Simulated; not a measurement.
Single-point calculation, with input and output: WS2 (charge +1)

The run: single-point calculation of WS2 (21 atoms in the cell, total charge +1). Method and program: DFT, PBE, plane waves, PAW, no spin polarisation.

Figures and captions count atoms from 1; the log counts them from 0 in places.

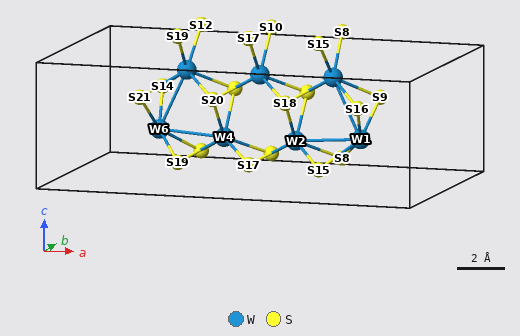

Fig. 1: The input geometry (ball-and-stick view of the cell of the calculation, with the vacuum cut short, seen slightly off an axis; bonded neighbours outside the cell are drawn too; atoms are numbered from 1 in the order of the input). An atom can appear more than once, as a periodic image.

Input file:
```yaml
crystal:
  lattice:
    - [18.6, 0.0, 0.0]
    - [0.0, 12.4, 0.0]
    - [0.0, 0.0, 5.4662540833]
  atoms:
    - { symbol: W, position: [0.7431725756, 0.5, 0.3643050048] }
    - { symbol: W, position: [0.5864047519, 0.5, 0.3260032964] }
    - { symbol: W, position: [0.6767651242, 0.5, 0.843549909] }
    - { symbol: W, position: [0.4135952481, 0.5, 0.3260032964] }
    - { symbol: W, position: [0.5, 0.5, 0.834962155] }
    - { symbol: W, position: [0.2568274244, 0.5, 0.3643050048] }
    - { symbol: W, position: [0.3232348758, 0.5, 0.843549909] }
    - { symbol: S, position: [0.6702648335, 0.632083951, 0.1578147375] }
    - { symbol: S, position: [0.7628047174, 0.6281786548, 0.6569265363] }
    - { symbol: S, position: [0.5, 0.6273852462, 0.1673425877] }
    - { symbol: S, position: [0.5876080418, 0.6241581611, 0.6675844553] }
    - { symbol: S, position: [0.3297351665, 0.632083951, 0.1578147375] }
    - { symbol: S, position: [0.4123919582, 0.6241581611, 0.6675844553] }
    - { symbol: S, position: [0.2371952826, 0.6281786548, 0.6569265363] }
    - { symbol: S, position: [0.6702648335, 0.367916049, 0.1578147375] }
    - { symbol: S, position: [0.7628047174, 0.3718213452, 0.6569265363] }
    - { symbol: S, position: [0.5, 0.3726147538, 0.1673425877] }
    - { symbol: S, position: [0.5876080418, 0.3758418389, 0.6675844553] }
    - { symbol: S, position: [0.3297351665, 0.367916049, 0.1578147375] }
    - { symbol: S, position: [0.4123919582, 0.3758418389, 0.6675844553] }
    - { symbol: S, position: [0.2371952826, 0.3718213452, 0.6569265363] }
basis:
  ecutwfc: "700 eV"
kpoints:
  mp_grid: { grid: [1, 1, 6] }
hamiltonian:
  xc: pbe
scf:
  occupations: { method: gaussian, width: 0.05 }
output:
  forces: true
  eigenvalues: true
  stress: true
total_charge: 1
```

Run on 4 threads of AMD EPYC (Zen 5), 32 GiB of memory available, shared host.

Run as:
```bash
dft run input.yaml --threads 4 --pin off --max-ram 11264MiB --backend cpu --events-out ev --progress --plain --runs-dir out
```

Output:
```
Engine: dft, x86_64-unknown-linux-gnu
Pseudopotentials: kind: paw
Pseudopotential: W, paw, valence charge 14, recommended cutoff 420 eV (normal), W.paw
Pseudopotential: S, paw, valence charge 6, recommended cutoff 420 eV (normal), S.paw
Functional definition: PBE
  parameter kappa = 0.804
  parameter beta = 0.06672455060314922
  exchange = pbe_x(kappa = kappa, mu = beta*pi^2/3)
  correlation = pbe_c(beta = beta)
Crystal: 21 atoms, lattice volume = 1260.737 Å³
Basis set: ecut = 700 eV, 53047 PW (Γ), exchange–correlation on 324×216×96 points (8 copies of the dense FFT grid, shifted against one another)
Bands: 112, of which v1, the nominal top of the filled ones, is band 91 counted from 1 (90 counted from 0)
Symmetry: 4 space group operations
Space group: Pmm2 (ITA 25), of the structure as read, at distance tolerance 1.1e-4 Å
k-points: 4 of 6 (time reversal used)
Non-local potential: W, projectors of the file, l = 0: 3, l = 1: 2, l = 2: 2, l = 3: 1
Non-local potential: S, projectors of the file, l = 0: 2, l = 1: 2, l = 2: 2
PAW form: soft (Blöchl's): semilocal exchange-correlation on the pseudo side does not see the compensation charge
PAW one-centre angular grid: W, 590 points (default); XC on 64 Gauss nodes
PAW one-centre angular grid: S, 110 points (default); XC on 64 Gauss nodes
Initial density: superposition of atomic densities (neutral atoms scaled as one to the charged cell's electrons: chi_scale 0, normalization atom), corrected by the library's trained network
Initial wavefunctions: pseudopotential atomic-orbital guess
Functional: x = pbe(κ = 0.804, μ = 0.2195149727645171), c = pbe(β = 0.06672455060314922)
SCF iter   1: F=—  HF=-85334.607465 eV  |F-HF|=—  |Δ(HF+E_count)|=         —  Δρ=2.10e-2  dr2=3.74e1  ethr=1.77e-3  ⟨swp⟩=9.0  Hψ=2383  notcnv=0
preconditioner: auto → LDOS  [insulator: Δε(μ)=0.104 eV  Ē_g=7.496 eV  σ=0.050 eV  W_gap=0.86  n_scr=162 (ndim 8)  ℏωp=11.7 eV  f_vac=0.629  D(μ)=6.48/eV (n_scr^D=14)  ε∞_Penn≈3.4  β→1.0]
SCF iter   2: F=—  HF=-85347.634046 eV  |F-HF|=—  |Δ(HF+E_count)|=    1.30e1  Δρ=5.16e-2  dr2=2.07e2  ethr=1.77e-3  ⟨swp⟩=5.0  Hψ=1275  notcnv=0  defer=58  recentre
SCF iter   3: F=—  HF=-85331.272555 eV  |F-HF|=—  |Δ(HF+E_count)|=    1.64e1  Δρ=5.86e-3  dr2=2.59e0  ethr=1.77e-3  ⟨swp⟩=4.0  Hψ=1122  notcnv=0  defer=60
SCF iter   4: F=—  HF=-85331.002792 eV  |F-HF|=—  |Δ(HF+E_count)|=   2.70e-1  Δρ=2.99e-3  dr2=4.79e-1  ethr=1.43e-3  ⟨swp⟩=2.2  Hψ=478  notcnv=0  defer=36
automatic band count: iteration 4 solves 106 bands in place of 112: the levels show a gap, and the empty bands left out lie too high to hold charge; the band table lists the bands solved (type scf.n_extra_bands for more)
SCF iter   5: F=—  HF=-85330.968814 eV  |F-HF|=—  |Δ(HF+E_count)|=   3.40e-2  Δρ=1.34e-3  dr2=5.04e-2  ethr=2.65e-4  ⟨swp⟩=3.0  Hψ=591  notcnv=0  defer=36
SCF iter   6: F=—  HF=-85330.967119 eV  |F-HF|=—  |Δ(HF+E_count)|=   1.70e-3  Δρ=8.24e-4  dr2=2.44e-2  ethr=2.78e-5  ⟨swp⟩=2.0  Hψ=663  notcnv=0  defer=38
SCF iter   7: F=—  HF=-85330.964780 eV  |F-HF|=—  |Δ(HF+E_count)|=   2.34e-3  Δρ=2.50e-4  dr2=1.78e-3  ethr=1.35e-5  ⟨swp⟩=2.0  Hψ=564  notcnv=0  defer=38
SCF iter   8: F=—  HF=-85330.964634 eV  |F-HF|=—  |Δ(HF+E_count)|=   1.46e-4  Δρ=8.93e-5  dr2=2.28e-4  ethr=9.85e-7  ⟨swp⟩=2.0  Hψ=578  notcnv=0  defer=38
SCF iter   9: F=—  HF=-85330.964641 eV  |F-HF|=—  |Δ(HF+E_count)|=   7.48e-6  Δρ=2.11e-5  dr2=1.06e-5  ethr=1.26e-7  ⟨swp⟩=2.2  Hψ=573  notcnv=0  defer=38
SCF iter  10: F=—  HF=-85330.965489 eV  |F-HF|=—  |Δ(HF+E_count)|=   8.48e-4  Δρ=7.51e-6  dr2=9.12e-7  ethr=5.88e-9  ⟨swp⟩=2.8  Hψ=689  notcnv=0  defer=38
SCF iter  11: F=—  HF=-85330.965489 eV  |F-HF|=—  |Δ(HF+E_count)|=   3.98e-7  Δρ=2.81e-6  dr2=1.58e-7  ethr=5.04e-10  ⟨swp⟩=2.2  Hψ=660  notcnv=0  defer=38
SCF iter  12: F=-85330.965490 eV  HF=-85330.965490 eV  |F-HF|=7.47e-9  |Δ(HF+E_count)|=   6.46e-8  Δρ=8.57e-7  dr2=1.14e-8  ethr=5.52e-11  ⟨swp⟩=16.2  Hψ=2321  notcnv=0
SCF 1 converged in 12 iterations: F = -85330.965490 eV  dr2 = 1.14e-8
  greatest PAW one-centre occupation: 1.000 electrons in one spin orbital (limit 2), on the W atom at site 2 (counted from 0), in its partial waves of l = 0
```

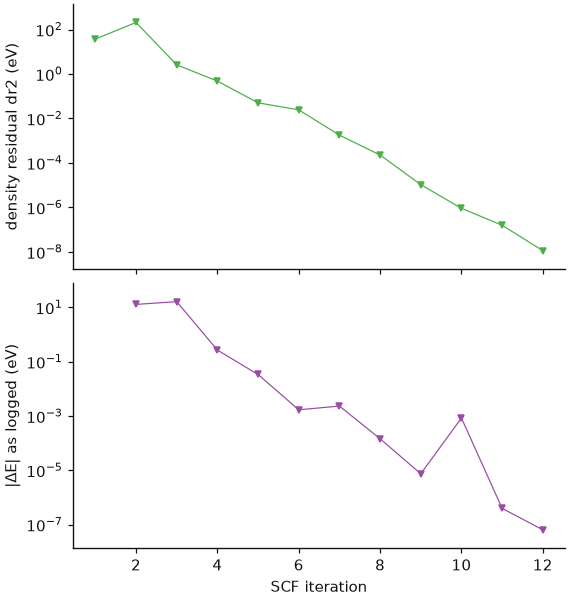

Fig. 2: Convergence of the self-consistent field: density residual dr2 and size of the energy change against the SCF iteration. The residual comes down, with one marked jump up, by a factor of about 6, at step 2.

```
SCF converged after 12 iterations
Free energy (F): -85330.965490 eV
Harris-Foulkes:  -85330.965490 eV  (|F-HF|=7.47e-9)
Internal energy: -85330.962701 eV  (E = F + TS)
E sigma→0 (E₀):  -85330.964095 eV
Entropy (-TS):   -0.002789 eV (-0.133 meV/atom)
Fermi energy:    -1.298040 eV
--- Per-component energies (eV) ---
  E_band       = -3555.487391
  E_kinetic    = 4631.752281
  E_local      = -67731.893628  (includes V_loc(G=0)·N_el)
  E_nonlocal   = 403.501456
  E_hartree    = 31480.968913
  E_xc         = -3213.849949
  E_vxc        = -2876.436002  (∫ρ·V_xc dr)
  E_paw        = -68340.854919  (= ΣΔE_a)
  E_vpaw       = -944.341047  (= ΣTr[D̂ρ^β])
  E_aug_tail   = -0.000045  (compensation charges beyond the density's cutoff)
  E_ewald      = 17439.413188
  E_smearing   = -0.002789  (= −TS)
  E_closure    = 0.000000  (closes the sum)
  E_deformation_potential = 5.269421  (in the stress; not in F)
  Σ components = -85330.965490   (vs F -85330.965490, Δ=0.00e0)
--- Forces (eV/Å), atoms counted from 1 ---
  atom   1  W      0.17564054     0.00000000     0.58170853
  atom   2  W      0.27526436     0.00000000     0.18128245
  atom   3  W     -0.43273120     0.00000000    -0.76512052
  atom   4  W     -0.27526436     0.00000000     0.18128245
  atom   5  W      0.00000000     0.00000000     0.08944032
  atom   6  W     -0.17564054     0.00000000     0.58170853
  atom   7  W      0.43273120     0.00000000    -0.76512052
  atom   8  S      0.08782296     0.01970375     0.04497233
  atom   9  S     -0.07868760    -0.06856864    -0.08353034
  atom  10  S      0.00000000     0.05066406    -0.02770471
  atom  11  S     -0.01685423     0.08828268     0.03110724
  atom  12  S     -0.08782296     0.01970375     0.04497233
  atom  13  S      0.01685423     0.08828268     0.03110724
  atom  14  S      0.07868760    -0.06856864    -0.08353034
  atom  15  S      0.08782296    -0.01970375     0.04497233
  atom  16  S     -0.07868760     0.06856864    -0.08353034
  atom  17  S      0.00000000    -0.05066406    -0.02770471
  atom  18  S     -0.01685423    -0.08828268     0.03110724
  atom  19  S     -0.08782296    -0.01970375     0.04497233
  atom  20  S      0.01685423    -0.08828268     0.03110724
  atom  21  S      0.07868760     0.06856864    -0.08353034
  max |Σ_I F_I| component: 3.13e-5 eV/Å
--- Stress (GPa, compression-positive) ---
       -0.139836       0.000000       0.000000
        0.000000       0.006804       0.000000
        0.000000       0.000000       0.069320
  P = ⅓ Tr σ = -0.0212 GPa (-0.212 kbar)
--- Band table (eV) ---
  k-point 0: bands = ["-75.7731", "-75.7731", "-75.5459", "-75.5416", "-75.4875", "-75.4873", "-75.4779", "-40.1713", "-40.1544", "-40.0933", "-40.0900", "-40.0327", "-40.0326", "-39.9158", "-39.8774", "-39.8263", "-39.8057", "-39.7853", "-39.7633", "-39.7418", "-39.7294", "-39.7040", "-39.6858", "-39.6853", "-39.6712", "-39.6707", "-39.6588", "-39.6452", "-15.9660", "-15.3676", "-14.5714", "-14.4810", "-14.2850", "-13.9660", "-13.9486", "-13.9444", "-13.6788", "-13.6430", "-13.2631", "-13.2228", "-13.0613", "-13.0607", "-7.7034", "-7.4851", "-7.0807", "-6.9840", "-6.9721", "-6.8986", "-6.7218", "-6.6380", "-6.4098", "-6.2538", "-5.9931", "-5.8506", "-5.6668", "-5.6016", "-5.4312", "-5.3007", "-5.1866", "-4.9610", "-4.9197", "-4.8161", "-4.8013", "-4.7174", "-4.7051", "-4.4734", "-4.2424", "-4.1837", "-4.1567", "-4.1557", "-3.9801", "-3.9161", "-3.8062", "-3.7719", "-3.6747", "-3.5469", "-3.4555", "-3.3022", "-3.0998", "-2.9162", "-2.8701", "-2.8421", "-2.3508", "-2.3469", "-2.0780", "-2.0451", "-1.7085", "-1.6530", "-1.6515", "-1.5111", "-1.1178", "-0.6839", "-0.6652", "-0.5037", "-0.4738", "0.2870", "0.5290", "0.7406", "0.9382", "1.0036", "1.1310", "1.2485", "1.4022", "1.5084", "1.6331", "1.7211"]
  k-point 1: bands = ["-75.7730", "-75.7730", "-75.5457", "-75.5416", "-75.4877", "-75.4874", "-75.4780", "-40.1799", "-40.1629", "-40.0719", "-40.0691", "-40.0321", "-40.0321", "-39.9206", "-39.8654", "-39.8617", "-39.7956", "-39.7612", "-39.7598", "-39.7429", "-39.7413", "-39.6996", "-39.6975", "-39.6879", "-39.6723", "-39.6713", "-39.6589", "-39.6574", "-15.8551", "-15.2728", "-14.5180", "-14.4444", "-14.2619", "-14.1068", "-13.9981", "-13.9702", "-13.7345", "-13.6819", "-13.3512", "-13.3009", "-13.0645", "-13.0637", "-7.5447", "-7.3477", "-7.1920", "-7.0172", "-6.9211", "-6.8394", "-6.7349", "-6.6886", "-6.3374", "-6.3268", "-5.9276", "-5.7634", "-5.6264", "-5.6230", "-5.4110", "-5.3984", "-5.2259", "-5.0611", "-4.9830", "-4.9457", "-4.8035", "-4.6424", "-4.4982", "-4.4728", "-4.3893", "-4.3234", "-4.0609", "-3.9897", "-3.7840", "-3.7537", "-3.7461", "-3.6992", "-3.6673", "-3.4579", "-3.4026", "-3.2361", "-3.1980", "-3.0333", "-2.9756", "-2.9389", "-2.5436", "-2.5128", "-2.1302", "-2.1230", "-1.7222", "-1.7043", "-1.6039", "-1.4272", "-1.2278", "-0.5332", "-0.5253", "-0.5133", "-0.4678", "0.3277", "0.3596", "0.8343", "0.9871", "1.0403", "1.1199", "1.3420", "1.3477", "1.5854", "1.6452", "1.6908"]
  k-point 2: bands = ["-75.7728", "-75.7728", "-75.5453", "-75.5415", "-75.4880", "-75.4877", "-75.4782", "-40.1915", "-40.1725", "-40.0331", "-40.0330", "-40.0311", "-40.0310", "-39.9168", "-39.8894", "-39.8527", "-39.7933", "-39.7566", "-39.7565", "-39.7498", "-39.7402", "-39.7272", "-39.7017", "-39.6926", "-39.6745", "-39.6723", "-39.6675", "-39.6599", "-15.5414", "-15.0094", "-14.5492", "-14.3616", "-14.3484", "-14.2077", "-14.2047", "-13.9812", "-13.8655", "-13.7699", "-13.4859", "-13.4723", "-13.0714", "-13.0686", "-7.4706", "-7.4066", "-7.1647", "-6.9761", "-6.8393", "-6.5359", "-6.5285", "-6.4615", "-6.4222", "-6.0559", "-5.8335", "-5.8053", "-5.7347", "-5.7066", "-5.3965", "-5.3947", "-5.2909", "-5.2355", "-5.1682", "-4.9744", "-4.9162", "-4.9085", "-4.7348", "-4.5467", "-4.3634", "-4.1511", "-4.1233", "-3.9458", "-3.8850", "-3.7113", "-3.5472", "-3.4910", "-3.4122", "-3.3856", "-3.2691", "-3.1392", "-3.0766", "-3.0255", "-3.0017", "-2.8411", "-2.6870", "-2.6575", "-2.2631", "-2.2079", "-1.9475", "-1.6727", "-1.5498", "-1.3838", "-1.3832", "-0.5367", "-0.4721", "-0.1901", "-0.1784", "0.0835", "0.1201", "0.8955", "0.9966", "1.0417", "1.0865", "1.2750", "1.3824", "1.4178", "1.5569", "1.6406"]
  k-point 3: bands = ["-75.7728", "-75.7728", "-75.5451", "-75.5414", "-75.4882", "-75.4878", "-75.4783", "-40.1960", "-40.1757", "-40.0306", "-40.0305", "-40.0168", "-40.0153", "-39.9094", "-39.8930", "-39.8375", "-39.8018", "-39.7815", "-39.7632", "-39.7540", "-39.7396", "-39.7300", "-39.6953", "-39.6950", "-39.6757", "-39.6729", "-39.6697", "-39.6611", "-15.1518", "-14.9820", "-14.7237", "-14.4890", "-14.2815", "-14.2725", "-14.1661", "-14.0013", "-13.9438", "-13.8236", "-13.5773", "-13.5285", "-13.0746", "-13.0710", "-7.6008", "-7.5328", "-6.9517", "-6.8247", "-6.6261", "-6.5821", "-6.3425", "-6.3363", "-6.3263", "-5.8770", "-5.8759", "-5.8304", "-5.7839", "-5.6710", "-5.4699", "-5.4681", "-5.2789", "-5.2411", "-5.1787", "-5.1309", "-4.9576", "-4.9315", "-4.7908", "-4.7511", "-4.7186", "-4.5310", "-4.1028", "-3.8344", "-3.7188", "-3.6913", "-3.6777", "-3.3769", "-3.3614", "-3.2243", "-3.1518", "-3.0276", "-2.9030", "-2.8924", "-2.8712", "-2.8426", "-2.7301", "-2.4649", "-2.3268", "-2.2980", "-2.1337", "-1.6392", "-1.5458", "-1.4223", "-1.3747", "-0.5282", "-0.4879", "-0.1449", "-0.1211", "0.0237", "0.0954", "0.8051", "0.9136", "1.0053", "1.0981", "1.1978", "1.4304", "1.4725", "1.5193", "1.6267"]
```

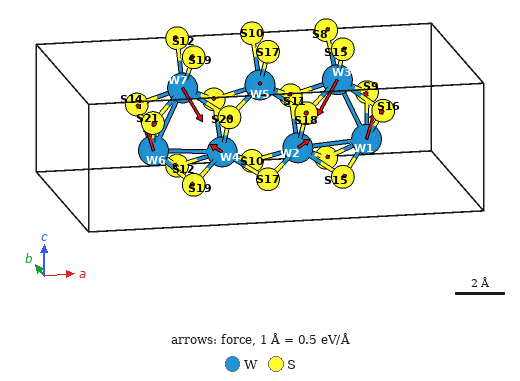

Fig. 3: Forces on the atoms as red arrows (ball-and-stick view of the cell of the calculation, with the vacuum cut short, seen slightly off an axis; bonded neighbours outside the cell are drawn too; atoms are numbered from 1 in the order of the input); the smallest are left out. The largest act on W3, W7 (0.88 eV/Å); W1, W6 (0.61 eV/Å); W2, W4 (0.33 eV/Å). The geometry is not a stationary point of this energy.

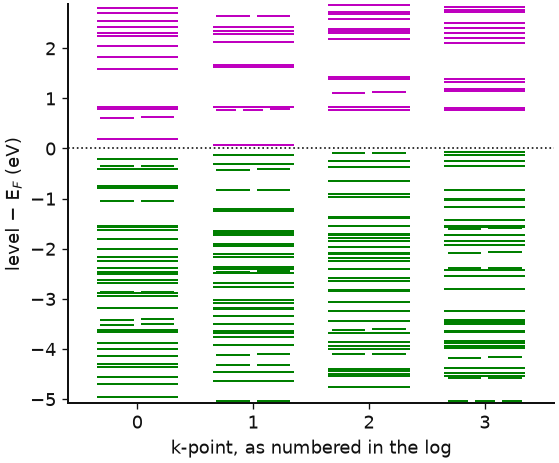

Fig. 4: Kohn–Sham levels near the Fermi level (dotted) at the few k-points that the log prints; levels within 0.02 eV of each other stand side by side. The system is metallic on the full mesh.

Summary:

| quantity | value |
| --- | --- |
| outcome | converged |
| electrons treated | 181 |
| free energy | −85330.9655 eV |
| Fermi energy | −1.298 eV |
| gap on the k-point mesh | none (metallic) |
| largest force (length of the vector) | 0.879 eV/Å |
| wall time | 14 s (CPU time 44 s) |
| peak memory | 4.7 GiB |

Notes:

Settings chosen away from the usual ones: basis.ecutwfc set to 700 eV (from 420); total_charge set to 1. The cell is charged and computed with a neutralising background, so its energy and pressure depend on the cell and aren't those of a real crystal. Spin–orbit coupling is left out, which matters for W. The cell holds an odd number of electrons but the run has no spin polarisation, so a band is left half filled.
